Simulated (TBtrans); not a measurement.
# What passes: C₄ chain between two Bi chains

The transmission of a C₄ chain between two Bi chains, at zero bias (LDA in SIESTA and TBtrans, DZP basis). The grey steps count the channels that the perfect lead has open at each energy, the most that could pass. Spin–orbit coupling is left out, which changes the bands of Bi strongly. Both spins are treated alike.

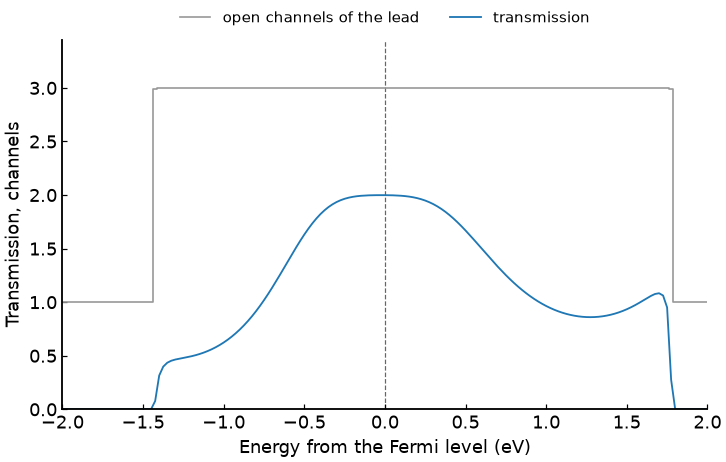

At the Fermi level the lead offers three channels for each spin, of which 2.00 get through. That makes a conductance of 2.00 G₀ (G₀ = 2e²/h). The leads are straight, evenly spaced chains, which a free chain of such atoms needn't be.

Values given without a source come from calculations.

Cost of the run (TBtrans, transmission, LDA, Bi5C2, 14 atoms, k-mesh 1×1×2, basis DZP, transverse mesh 1×1): 2.2 s of wall time on 2 MPI ranks of Arm Neoverse V2, shared host. The earlier runs whose files it reads are not counted.
